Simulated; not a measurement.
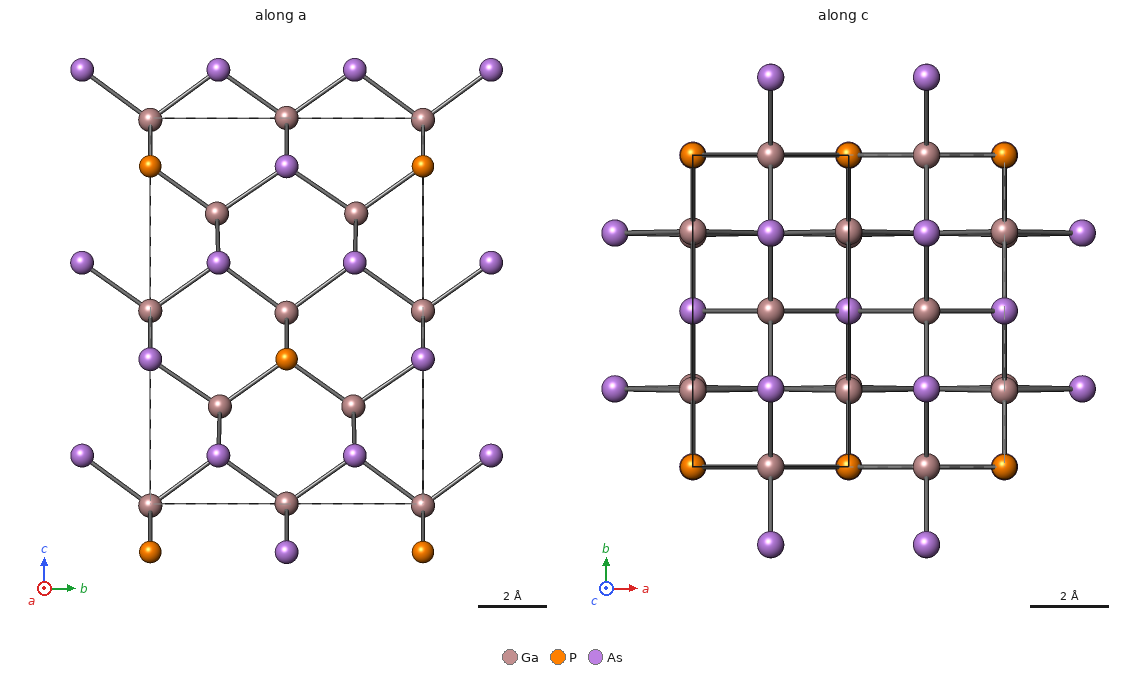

Drawn in the ball-and-stick manner and seen along the a axis and along the c axis. The solid frame is a single conventional unit cell within a 2×1×1 block. A few atoms beyond the faces are included.

Ga₄As₃P, space group Amm2 (No. 38), a = 4.02 Å, b = 8.04 Å, c = 11.37 Å, α = 90.00°, β = 90.00°, γ = 90.00°.

Results below were computed with DFT PBE, scalar-relativistic, plane waves, PAW; the settings were 420 eV cutoff, k-points about 0.16 Å⁻¹ apart, Gaussian smearing of 0.02 eV, no spin polarisation.

> Is it conducting or gapped at this level?

A semiconductor at this level, with a gap of 0.44 eV, direct.

The cell started as a structure type filled with these elements by a generator (whether the compound takes this form wasn't checked). Earlier steps of the study, as a rule a relaxation of our own, may have changed the cell and positions, so they can lie some per cent off the listed ones. A calculation with the program used it as input.

The run behind this (8 atoms in its input, 3 SCF iterations) took 84 s (wall time) on 4 threads of Arm Neoverse V1, with a peak memory of 0.92 GiB. The host was shared with other jobs. The program was a development build.
